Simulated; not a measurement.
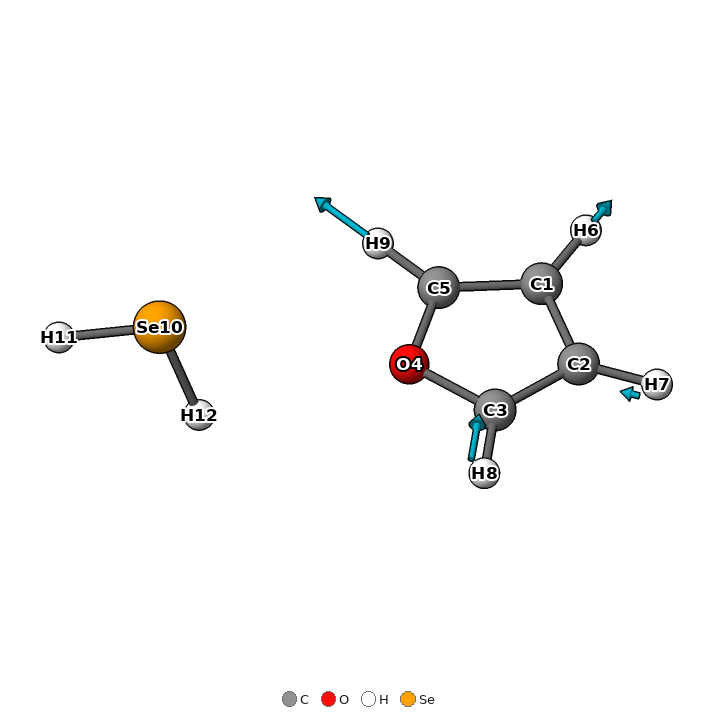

The arrows show one normal mode. Harmonic vibrations computed with RKS PBE0-D4/def2-TZVP at a stationary point of the same level.

### What kind of motion is it?

Mostly out-of-phase stretching of 3 C–H bonds.

### Estimate its harmonic wavenumber.

3294 cm⁻¹; it is mode 29 of 30 counted from the lowest.

The PBE0-D4/def2-TZVP vibrational analysis behind this took 4.3 min of wall time on one NVIDIA H100 GPU, with 2 threads of AMD EPYC 7R13. Shared host and GPU; development build.
